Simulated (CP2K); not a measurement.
**Core excitations of urea**

Wanted: line positions and strengths at the O K and C K edges of urea.

Calculated with CP2K 2026.2; linear-response TDDFT with core-valence separation, all-electron GAPW.

## 1. The structure

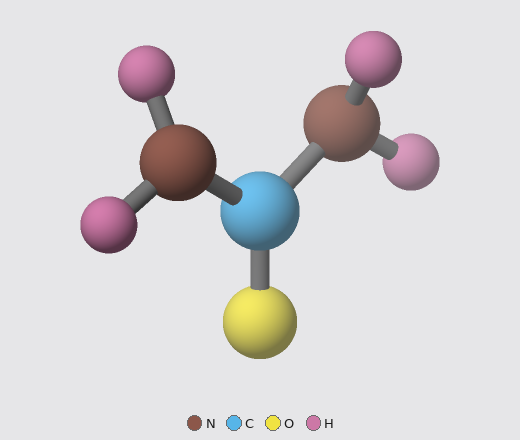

The cell as given, tilted (nitrogen brown, carbon blue, oxygen yellow, hydrogen pink).

Bond lengths: N1–C2 1.350 Å, C2–N3 1.350 Å, C2–O4 1.219 Å, N1–H5 1.010 Å, N1–H6 1.013 Å, N3–H7 1.013 Å, N3–H8 1.010 Å. Angles: N1–C2–N3 112.9°, N1–C2–O4 123.5°, N3–C2–O4 123.5°, C2–N1–H5 115.4°, C2–N1–H6 112.8°, H5–N1–H6 114.2°, C2–N3–H7 112.8°, C2–N3–H8 115.4°, H7–N3–H8 114.2°.

## 2. Geometry

The start structure is a rough guess, built from the bonding pattern.

File run.inp:

```
&GLOBAL
  PROJECT mol
  RUN_TYPE GEO_OPT
  PRINT_LEVEL LOW
  PREFERRED_DIAG_LIBRARY SCALAPACK
&END GLOBAL
&MOTION
  &GEO_OPT
    OPTIMIZER BFGS
    MAX_ITER 60
    MAX_FORCE 6.0E-4
    MAX_DR 6.0E-3
    RMS_DR 3.0E-3
  &END GEO_OPT
&END MOTION
&FORCE_EVAL
  &DFT
    BASIS_SET_FILE_NAME BASIS_MOLOPT_UZH
    POTENTIAL_FILE_NAME POTENTIAL_UZH
    CHARGE 0
    &MGRID
      CUTOFF 320
      REL_CUTOFF 40
    &END MGRID
    &SCF
      EPS_SCF 1.0E-6
      MAX_SCF 60
    &END SCF
    &XC
      &XC_FUNCTIONAL PBE
      &END XC_FUNCTIONAL
    &END XC
  &END DFT
  &SUBSYS
    &CELL
      ABC 11 11 11
      PERIODIC XYZ
    &END CELL
    &TOPOLOGY
      &CENTER_COORDINATES
      &END CENTER_COORDINATES
    &END TOPOLOGY
    &COORD
      N     0.914800   -0.219400    0.673000
      C     0.103400    0.426200   -0.191600
      N    -1.030200   -0.256700   -0.459000
      O     0.366500    1.511700   -0.679600
      H     0.956300   -1.222400    0.561800
      H     1.819900    0.225200    0.767500
      H    -1.696300    0.284600   -0.996700
      H    -1.434400   -0.749300    0.324600
    &END COORD
    &KIND N
      BASIS_SET TZV2P-MOLOPT-PBE-GTH-q5
      POTENTIAL GTH-PBE-q5
    &END KIND
    &KIND C
      BASIS_SET TZV2P-MOLOPT-PBE-GTH-q4
      POTENTIAL GTH-PBE-q4
    &END KIND
    &KIND O
      BASIS_SET TZV2P-MOLOPT-PBE-GTH-q6
      POTENTIAL GTH-PBE-q6
    &END KIND
    &KIND H
      BASIS_SET TZV2P-MOLOPT-PBE-GTH-q1
      POTENTIAL GTH-PBE-q1
    &END KIND
  &END SUBSYS
&END FORCE_EVAL
```

Command:

```sh
$ OMP_NUM_THREADS=2 cp2k.psmp -i run.inp -o run.out
```

Numbers of over 12 decimals in the logs are rounded to 6 here.

The program printed:

```text
 [... set-up and first SCF ...]
    14 DIIS/Diag.  0.21E-05    0.5     0.00000085       -44.0144300109 -6.47E-12
  *** SCF run converged in    14 steps ***
  Electronic density on regular grids:        -23.9999999761        0.0000000239
  Core density on regular grids:               23.9999999988       -0.0000000012
  Total charge density on r-space grids:        0.0000000227
  Total charge density g-space grids:           0.0000000227
  Overlap energy of the core charge distribution:               8.81928e-07
[...]
Total charge density on r-space grids:        0.0000000894
  Total charge density g-space grids:           0.0000000894
  Overlap energy of the core charge distribution:               6.51083e-07
  Self energy of the core charge distribution:               -110.193619
  Core Hamiltonian energy:                                     32.787266
  Hartree energy:                                              45.161110
  Exchange-correlation energy:                                -11.774579
  Total energy:                                               -44.019822
 ENERGY| Total FORCE_EVAL ( QS ) energy [hartree]            -44.019822
```

Run time: 2 min. Hardware: 2 threads of Arm Neoverse V1, shared host; peak memory 0.75 GiB; 3.6 min of CPU time.

The optimisation converged. Bond lengths (Å): N1–C2 1.393, C2–N3 1.392, C2–O4 1.232, N–H 1.015.

## 3. O K edge, PBEh(45%), aug-cc-pVDZ

One atom of each bonding pattern is excited: O4 (bonded to C).

File run.inp:

```
&GLOBAL
  PROJECT mol
  RUN_TYPE ENERGY
  PRINT_LEVEL LOW
  PREFERRED_DIAG_LIBRARY SCALAPACK
&END GLOBAL
&FORCE_EVAL
  &DFT
    BASIS_SET_FILE_NAME EMSL_BASIS_SETS
    POTENTIAL_FILE_NAME POTENTIAL
    AUTO_BASIS RI_XAS MEDIUM
    CHARGE 0
    &MGRID
      CUTOFF 300
      REL_CUTOFF 50
      NGRIDS 5
    &END MGRID
    &QS
      METHOD GAPW
    &END QS
    &POISSON
      PERIODIC NONE
      PSOLVER WAVELET
    &END POISSON
    &SCF
      SCF_GUESS ATOMIC
      EPS_SCF 1.0E-07
      MAX_SCF 60
    &END SCF
    &XC
      &XC_FUNCTIONAL
        &HYB_GGA_XC_PBEH
          _BETA 0.45
        &END HYB_GGA_XC_PBEH
      &END XC_FUNCTIONAL
      &HF
        FRACTION 0.45
        &MEMORY
          MAX_MEMORY 3000
        &END MEMORY
      &END HF
    &END XC
    &XAS_TDP
      &DONOR_STATES
        DEFINE_EXCITED BY_INDEX
        ATOM_LIST 4
        STATE_TYPES 1s
        N_SEARCH 4
        LOCALIZE
      &END DONOR_STATES
      TAMM_DANCOFF T
      N_EXCITED 30
      GRID O 150 200
      &KERNEL
        RI_REGION 3
        &XC_FUNCTIONAL
          &HYB_GGA_XC_PBEH
            _BETA 0.45
          &END HYB_GGA_XC_PBEH
        &END XC_FUNCTIONAL
        &EXACT_EXCHANGE
          FRACTION 0.45
        &END EXACT_EXCHANGE
      &END KERNEL
    &END XAS_TDP
    &LOCALIZE
    &END LOCALIZE
  &END DFT
  &SUBSYS
    &CELL
      ABC 12 12 12
      PERIODIC NONE
    &END CELL
    &TOPOLOGY
      &CENTER_COORDINATES
      &END CENTER_COORDINATES
    &END TOPOLOGY
    &COORD
      N     0.960771   -0.175346    0.691949
      C     0.094750    0.455763   -0.197687
      N    -1.053646   -0.271354   -0.496850
      O     0.322920    1.565492   -0.681050
      H     0.968995   -1.190276    0.719904
      H     1.878069    0.257325    0.728868
      H    -1.765462    0.283788   -0.960289
      H    -1.406397   -0.925392    0.195154
    &END COORD
    &KIND N
      BASIS_SET aug-cc-pVDZ
      POTENTIAL ALL
    &END KIND
    &KIND C
      BASIS_SET aug-cc-pVDZ
      POTENTIAL ALL
    &END KIND
    &KIND O
      BASIS_SET aug-cc-pVDZ
      POTENTIAL ALL
    &END KIND
    &KIND H
      BASIS_SET aug-cc-pVDZ
      POTENTIAL ALL
    &END KIND
  &END SUBSYS
&END FORCE_EVAL
```

The program printed:

```text
[banner, memory and clock lines left out]
 [... set-up lines ...]
 [... banner ...]
 TOTAL NUMBERS AND MAXIMUM NUMBERS
  Total number of            - Atomic kinds:                                   4
                             - Atoms:                                          8
                             - Shell sets:                                    52
                             - Shells:                                        56
                             - Primitive Cartesian functions:                 96
                             - Cartesian basis functions:                    136
                             - Spherical basis functions:                    128
  Maximum angular momentum of the orbital basis functions:                     2
 SCF PARAMETERS         Density guess:                                    ATOMIC
                        max_scf:                                              60
                        max_scf_history:                                       0
                        max_diis:                                              4
                        eps_scf:                                        1.00E-07
                        eps_scf_history:                                0.00E+00
                        eps_diis:                                       1.00E-01
                        eps_eigval:                                     1.00E-05
                        level_shift [a.u.]:                             0.000000
                        Mixing method:                           DIRECT_P_MIXING
                        No outer SCF
 Extrapolation method: initial_guess
 Number of electrons:                                                         32
 Number of occupied orbitals:                                                 16
 Number of molecular orbitals:                                                16
 Number of orbital functions:                                                128
 Number of independent orbital functions:                                    128
 SCF WAVEFUNCTION OPTIMIZATION
  Step     Update method      Time    Convergence         Total energy    Change
     1 P_Mix/Diag. 0.40E+00    7.0     0.38727378      -225.9686398796 -2.26E+02
     2 P_Mix/Diag. 0.40E+00    1.5     0.23088666      -225.4768312305  4.92E-01
     3 P_Mix/Diag. 0.40E+00    1.5     0.13877447      -225.2622215525  2.15E-01
     4 P_Mix/Diag. 0.40E+00    1.5     0.08849581      -225.1657850119  9.64E-02
     5 DIIS/Diag.  0.67E-02    1.5     0.07262717      -225.1200129017  4.58E-02
     6 DIIS/Diag.  0.18E-02    1.5     0.00223867      -225.0693236882  5.07E-02
     7 DIIS/Diag.  0.10E-02    1.5     0.00069356      -225.0693383863 -1.47E-05
     8 DIIS/Diag.  0.12E-02    1.5     0.00079834      -225.0693375680  8.18E-07
     9 DIIS/Diag.  0.32E-03    1.5     0.00013495      -225.0693406888 -3.12E-06
    10 DIIS/Diag.  0.11E-03    1.5     0.00006010      -225.0693407746 -8.57E-08
    11 DIIS/Diag.  0.66E-04    1.5     0.00001916      -225.0693407816 -7.01E-09
    12 DIIS/Diag.  0.11E-04    1.5     0.00000580      -225.0693407827 -1.18E-09
    13 DIIS/Diag.  0.53E-05    1.5     0.00000230      -225.0693407829 -1.89E-10
    14 DIIS/Diag.  0.29E-05    1.5     0.00000107      -225.0693407829 -1.41E-11
    15 DIIS/Diag.  0.11E-05    1.5     0.00000047      -225.0693407830 -1.01E-11
    16 DIIS/Diag.  0.75E-06    1.5     0.00000031      -225.0693407830 -8.24E-13
    17 DIIS/Diag.  0.39E-06    1.5     0.00000011      -225.0693407830  2.84E-14
    18 DIIS/Diag.  0.60E-07    1.5     0.00000004      -225.0693407830 -5.97E-13
  *** SCF run converged in    18 steps ***
  Electronic density on regular grids:        -24.5186365177        7.4813634823
  Core density on regular grids:               32.0000000000       -0.0000000000
  Hard and soft densities (Lebedev):         -142.3426302790     -134.8612665279
  Total Rho_soft + Rho1_hard - Rho1_soft      -32.0000002688
  Total charge density (r-space):              -0.0000002688
  Total Rho_soft + Rho0_soft (g-space):        -0.0000003214
  Overlap energy of the core charge distribution:               2.00691e-06
  Self energy of the core charge distribution:               -203.263916
  Core Hamiltonian energy:                                    -26.549660
  Hartree energy:                                              67.966179
  Exchange-correlation energy:                                 -7.141752
  Hartree-Fock Exchange energy:                               -12.619012
  GAPW| Exc from hard and soft atomic rho1:                    -9.332982
  GAPW| local Eh = 1 center integrals:                        -34.128200
  Total energy:                                              -225.069341
  !===========================================================================!
  !                              XAS TDP                                      !
  !    Starting TDDFPT driven X-rays absorption spectroscopy calculations     !
  !===========================================================================!
  # Create and initialize the XAS_TDP environment
 LOCALIZE| The spread relative to a set of orbitals is computed
 LOCALIZE| Orbitals to be localized: Those with index between          1 and        4
 LOCALIZE| Spread defined by the Berry phase operator
 LOCALIZE| Optimal unitary transformation generated by Jacobi algorithm
  XAS_TDP| Reference calculation: Restricted Closed-Shell Kohn-Sham
  XAS_TDP| Tamm-Dancoff Approximation (TDA): On
  XAS_TDP| Transition Dipole Representation: VELOCITY
  XAS_TDP| EPS_PGF_XAS: 1.0E-05 (= EPS_PGF_ORB)
  XAS_TDP| EPS_FILTER: 1.0E-10
  XAS_TDP| Radial Grid(s) Info: Kind,  na,  nr
                                   O, 150, 200
  XAS_TDP| RI Region's Radius:  3.00 Ang
  XAS_TDP| XC Kernel Functional(s) used for the kernel:
 [... set-up lines ...]
  XAS_TDP| Exact Exchange Kernel: Yes
  EXACT_EXCHANGE| Scale: 0.450
  EXACT_EXCHANGE| Potential : Coulomb
  EXACT_EXCHANGE| EPS_SCREENING: 1.0E-08
  XAS_TDP| Overlap matrix occupation:  1.00
  # Localizing core orbitals for better identification
    Spread Functional     sum_in -w_i ln(|z_in|^2)    sum_in w_i(1-|z_in|^2)
                          sum_in w_i(1-|z_in|^2)/n
    Initial Spread (Berry) :                 0.3286560717        0.3282895998
                                             0.0820723999
    Localization by iterative Jacobi rotation
    Localization  for spin   1 converged in      2 iterations
    Spread Functional     sum_in -w_i ln(|z_in|^2)    sum_in w_i(1-|z_in|^2)
                          sum_in w_i(1-|z_in|^2)/n
    Total Spread (Berry) :                   0.2936328838        0.2933440756
                                             0.0733360189
  # Diagonalize localized MOs wrt the KS matrix in the subspace of each excited
    atom for better donor state identification.
  # Assign the relevant subset of the    4  lowest energy MOs to excited atoms
                    Associated    Associated        Distance to   MO spread (Ang^2)
  Spin  MO index    atom index     atom kind    MO center (Ang)   -w_i ln(|z_ij|^2)
     1         1             4             O          1.299E-04           1.498E-02
  # Integrating the xc kernel on the atomic grids ...
      Excited atom, natoms in RI_REGION:
                 4                    6
  # Computing the RI 3-center Coulomb integrals ...
  # Computing the RI 3-center Exchange integrals for batch    1(/   1) of 1 atoms of kind: O
  # Start of calculations for donor state of type 1s for atom   4 of kind O
    The following localized MO(s) have been associated with the donor state(s)
    based on the overlap with the components of a minimal STO basis:
                                             Spin   MO index     overlap(sum)
                                                1          1          0.99659
    The next best overlap for spin 1 is 0.00000 for MO with index    1
    Mulliken population analysis retricted to the associated MO(s) yields:
                                                  Spin  MO index     charge
                                                     1         1      0.997
    Calculations done:
    First singlet XAS excitation energy (eV):                528.042109
  !===========================================================================!
  !     End of TDDFPT driven X-rays absorption spectroscopy calculations      !
  !===========================================================================!
 ENERGY| Total FORCE_EVAL ( QS ) energy [hartree]           -225.069341
```

It took 37 s on 2 threads; peak memory 1.2 GiB; 64 s of CPU time.

128 basis functions. The leading line of an atom is its first one with 35 % of the strongest within 2.5 eV of its lowest line over the strength cut. The first lines with a strength over 0.0015, states within 0.01 eV together:

| atom | energy (eV) | states | strength, one atom |
| --- | --- | --- | --- |
| O4 (bonded to C) | 528.04 | 1 | 0.0345 |
|  | 530.91 | 1 | 0.0033 |
|  | 531.23 | 1 | 0.0017 |
|  | 532.74 | 1 | 0.0021 |
|  | 533.20 | 1 | 0.0055 |
|  | 533.99 | 1 | 0.0085 |
|  | 535.59 | 1 | 0.0098 |

On this uncorrected scale the thresholds (GW2X ionisation energy less its shift, from the run below) lie at O4 532.0 eV; lines above them are discretised continuum.

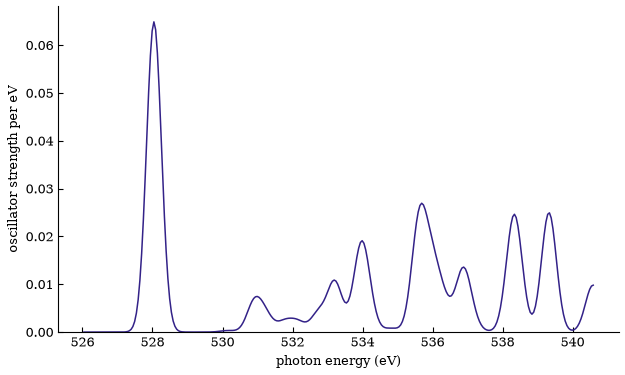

The O K spectrum of all atoms, Gaussian full width 0.5 eV.

## 4. GW2X correction, O K edge

Changed: GW2X switched on. The orbitals of the earlier run with this functional and basis are copied in, so most of the SCF is skipped.

run.inp: that of step 3 with these lines changed.

```diff
@@ -25,3 +25,3 @@
     &SCF
-      SCF_GUESS ATOMIC
+      SCF_GUESS RESTART
       EPS_SCF 1.0E-07
@@ -64,2 +64,4 @@
       &END KERNEL
+      &GW2X
+      &END GW2X
     &END XAS_TDP
```

The program printed:

```text
 [... SCF ...]
 Total energy:                                              -225.069341
 [...]
  # Start of calculations for donor state of type 1s for atom   4 of kind O
    The following localized MO(s) have been associated with the donor state(s)
    based on the overlap with the components of a minimal STO basis:
                                             Spin   MO index     overlap(sum)
                                                1          1          0.99659
    The next best overlap for spin 1 is 0.00000 for MO with index    1
    Mulliken population analysis retricted to the associated MO(s) yields:
                                                  Spin  MO index     charge
                                                     1         1      0.997
    - GW2X correction for donor MO with spin  1 and MO index    1:
                             iteration                convergence (eV)
                                     1                       16.494692
                                     2                        5.032350
                                     3                        0.154303
                                     4                        0.000116
      Final GW2X shift for this donor MO (eV):   4.837470
    Calculations done:
    First singlet XAS excitation energy (eV):                532.879580
    Ionization potentials for XPS (GW2X):                    536.825172
  !===========================================================================!
  !     End of TDDFPT driven X-rays absorption spectroscopy calculations      !
  !===========================================================================!
 ENERGY| Total FORCE_EVAL ( QS ) energy [hartree]           -224.017844
```

Elapsed: 12 s, on 2 threads; peak memory 1.2 GiB; 20 s of CPU time.

The closing ENERGY line (-224.018 Ha) differs from the SCF total energy (-225.069 Ha); it is printed after the GW2X step and isn't used here.

Against PBEh(45%) in aug-cc-pVDZ, the leading line moves by +4.84 eV, to 532.88 eV.

| atom | GW2X shift (eV) | core ionisation energy (eV) | leading line (eV) | term value (eV) |
| --- | --- | --- | --- | --- |
| O4 | 4.84 | 536.83 | 532.88 | 3.95 |

## 5. C K edge, PBEh(45%), aug-cc-pVDZ

One atom of each bonding pattern is excited: C2 (bonded to 2 N and O).

run.inp: that of step 4 with these lines changed.

```diff
@@ -45,3 +45,3 @@
         DEFINE_EXCITED BY_INDEX
-        ATOM_LIST 4
+        ATOM_LIST 2
         STATE_TYPES 1s
@@ -52,3 +52,3 @@
       N_EXCITED 30
-      GRID O 150 200
+      GRID C 150 200
       &KERNEL
@@ -64,4 +64,2 @@
       &END KERNEL
-      &GW2X
-      &END GW2X
     &END XAS_TDP
```

The program printed:

```text
 [... SCF ...]
 Total energy:                                              -225.069341
 [...]
  # Start of calculations for donor state of type 1s for atom   2 of kind C
    The following localized MO(s) have been associated with the donor state(s)
    based on the overlap with the components of a minimal STO basis:
                                             Spin   MO index     overlap(sum)
                                                1          4          1.00498
    The next best overlap for spin 1 is 0.00000 for MO with index    1
    Mulliken population analysis retricted to the associated MO(s) yields:
                                                  Spin  MO index     charge
                                                     1         4      1.006
    Calculations done:
    First singlet XAS excitation energy (eV):                284.324359
  !===========================================================================!
  !     End of TDDFPT driven X-rays absorption spectroscopy calculations      !
  !===========================================================================!
 ENERGY| Total FORCE_EVAL ( QS ) energy [hartree]           -225.069341
```

It took 12 s on 2 threads; peak memory 1.3 GiB; 19 s of CPU time.

128 basis functions. The leading line of an atom is its first one with 35 % of the strongest within 2.5 eV of its lowest line over the strength cut. The first lines with a strength over 0.0015, states within 0.01 eV together:

| atom | energy (eV) | states | strength, one atom |
| --- | --- | --- | --- |
| C2 (bonded to 2 N and O) | 284.32 | 1 | 0.0808 |
|  | 288.45 | 1 | 0.0033 |
|  | 289.27 | 1 | 0.0021 |
|  | 289.64 | 1 | 0.0055 |
|  | 289.68 | 1 | 0.0050 |
|  | 290.34 | 1 | 0.0041 |
|  | 291.00 | 2 | 0.0032 |

On this uncorrected scale the thresholds (GW2X ionisation energy less its shift, from the run below) lie at C2 289.7 eV; lines above them are discretised continuum.

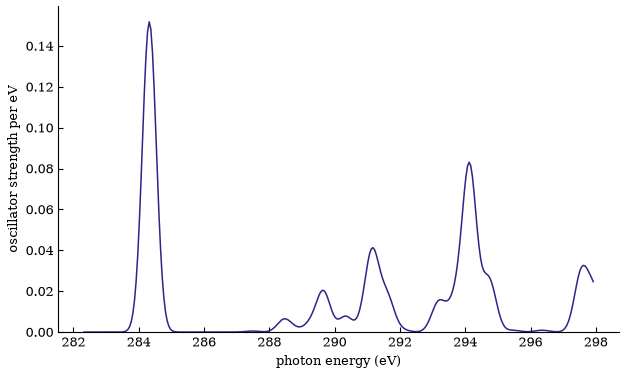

The C K spectrum of all atoms, Gaussian full width 0.5 eV.

[end of part 1 of 3]

[Banner, clock and machine lines of the logs are left out without a mark of their own.]

[Logs are printed without paths, hosts, clocks, repeated set-up lines and the standing remarks that a program may print on its own settings, such as how far it seeks lower states.]

[Hosts, paths, dates, database ids (printed as entryN), source tags and the programs' standing remarks are cut or masked in the printed files.]
